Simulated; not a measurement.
## 1T-CaCl2 monolayer: gap against applied field, fitted and tested on a withheld row

System: 1T-CaCl2 monolayer, 2 Cl and 1 Ca in the cell. Cell as run: a = 4.070, b = 4.070, c = 20.840 Å, angles 90.0, 90.0, 120.0°, 3 atoms. From the study “1T-CaCl2 monolayer in a perpendicular field”.

Method: plane-wave DFT, PBE-D3(BJ), built-in PAW; response to a field along the normal, atoms held. Semilocal functionals give gaps that are too small, and excitons are not included.

The smaller of the gaps on the path and on the k-mesh, counted as 0 under 0.03 eV; in a wide-gap layer a fall can come from a state in the tilted vacuum.

Results; the value marked ? is withheld:

```tsv
applied field (V/Å)	gap (eV)
-0.05	5.7928
0	5.7931
0.05	5.7928
0.1	?
0.2	5.7880
0.3	5.7818
```

Q: Fit the rows given and predict the gap at applied field = 0.1 V/Å.

**Law.** A field shifts band edges to first order where they sit on different layers and to second order through mixing, so the gap is fitted as a parabola in the field. In symbols, E_g = c0 + c1 F + c2 F², with gap in eV.

**Fit.** Least squares on 5 rows gives c0 = 5.7931, c1 = -5.1741e-4 and c2 = -0.124001.

```tsv
applied field (V/Å)	computed	fit	computed − fit
-0.05	5.7928	5.79282	-0.00002
0	5.7931	5.79310	0.00000
0.05	5.7928	5.79276	0.00004
0.2	5.7880	5.78804	-0.00004
0.3	5.7818	5.78178	0.00002
```

The linear term is -5.2e-4 eV per V/Å and the quadratic one -0.124 eV per (V/Å)².

**Prediction.** At applied field = 0.1 V/Å the law predicts 5.79181 eV. The computed value is 5.7918 eV, within one unit of its last digit of the prediction. The row lies between fitted rows, so this is an interpolation. The miss is of the size of the rounding of the printed values.

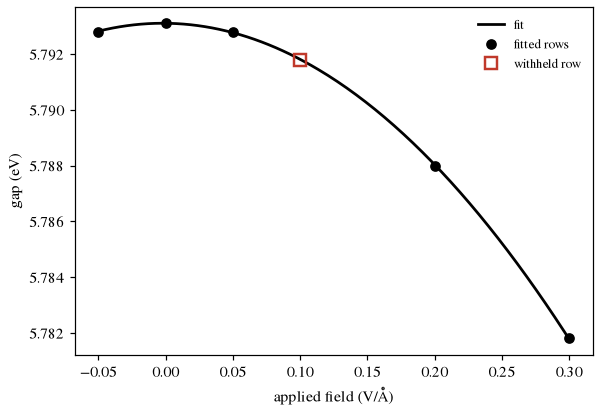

The rows, the fitted law and the withheld row.

Wall times in the study that this comes from, which may hold more runs than are used here (PBE-D3(BJ), CaCl2, 3 atoms, k-mesh 12×12×1, cutoff 420 eV), all on 2 threads of Arm Neoverse V1, shared host:

| run | runs | wall time |
| --- | --- | --- |
| SCF, bands and DOS | 2 | 18 s each |
| SCF and bands | 4 | 11 s each |

[Logs are printed without paths, hosts, clocks, repeated set-up lines and the standing remarks that a program may print on its own settings, such as how far it seeks lower states.]

[Hosts, paths, dates, database ids (printed as entryN), source tags and the programs' standing remarks are cut or masked in the printed files.]

[Maps of the electrostatic potential energy from the program leave out the sawtooth potential of an applied field or a dipole correction, so their vacuum need not be flat; planar profiles and work functions include it.]
